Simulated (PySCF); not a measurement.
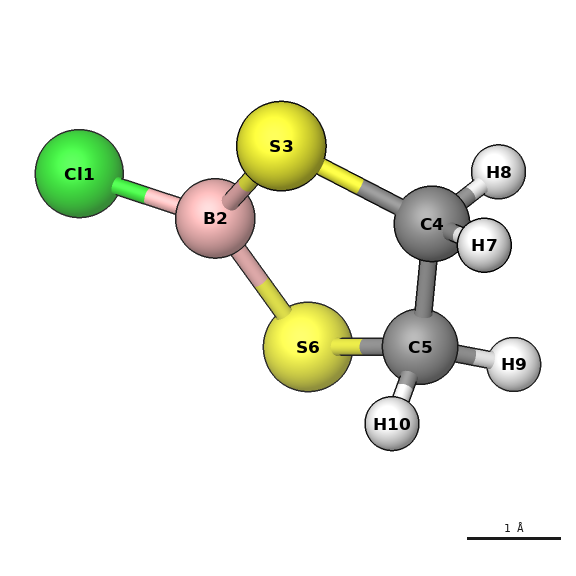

Numbered structure. Geometry: a distorted geometry made from a computed GFN2-xTB structure, not a minimum.

What are the angles Cl1–B2–S3, Cl1–B2–S6, B2–S6–C5, S3–B2–S6, S3–C4–C5, C4–C5–S6, C4–C5–H9, C4–C5–H10, C5–C4–H7, C5–C4–H8, S6–C5–H9, S6–C5–H10?

| angle | degrees |
| --- | --- |
| Cl1–B2–S3 | 125.3 |
| Cl1–B2–S6 | 119.6 |
| B2–S6–C5 | 94.0 |
| S3–B2–S6 | 115.1 |
| S3–C4–C5 | 112.0 |
| C4–C5–S6 | 114.1 |
| C4–C5–H9 | 106.1 |
| C4–C5–H10 | 118.4 |
| C5–C4–H7 | 104.8 |
| C5–C4–H8 | 106.6 |
| S6–C5–H9 | 105.2 |
| S6–C5–H10 | 101.7 |

The PBE0/pcSseg-1 NMR shielding run behind this (10 atoms in its input) needed 15 s on one thread (processor not recorded).
